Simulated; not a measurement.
```xyz
7

Al    0.0784   -0.0576    0.0722
F     0.0151    0.4870    1.6572
Cl    1.8493    0.3151   -1.0001
Cl   -1.7615   -0.1080   -0.9881
O     0.0998   -1.9462    0.6284
H    -0.6722   -2.4301    0.2872
H     0.0710   -1.9821    1.6008
```

Level of theory: RKS B3LYP/def2-SVP.

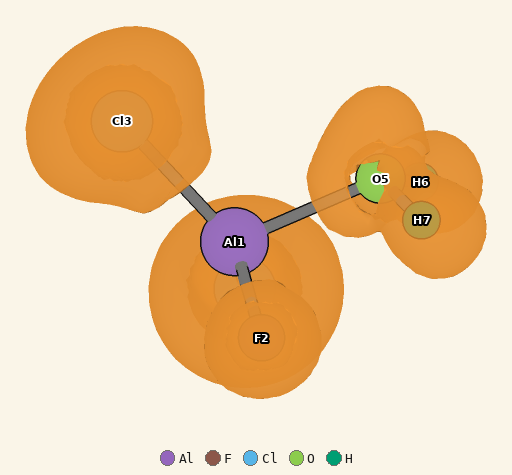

AlCl₂FH₂O. Isosurface of the ELF at 0.8 (orange), seen from one side. Core shells and regions of very low density are left out.

Describe the localisation domains.

At this value the surface marks out two regions on Cl in which the atom's valence shell and bonds are merged, one region wrapped around F (its valence shell) and one joined region spread over several atoms (H, O), in which their bonds and any lone pairs are merged.

Values along some short contacts:
Al–F (1.68 Å): the ELF peaks at about 0.85 in the valence shell of F, 0.6 Å from its nucleus, and is about 0.30 at the midpoint. Al–O (1.97 Å): the ELF peaks at about 0.90 in the valence shell of O, 0.6 Å from its nucleus, and is about 0.55 at the midpoint.

Time and hardware: the B3LYP/def2-SVP relaxation behind this (7 atoms in its input) took 32 s of wall time on 2 threads of Intel Xeon Platinum 8259CL (Skylake/Cascade Lake), with a peak memory of 0.22 GiB. The host was shared with other jobs. The program was a development build.
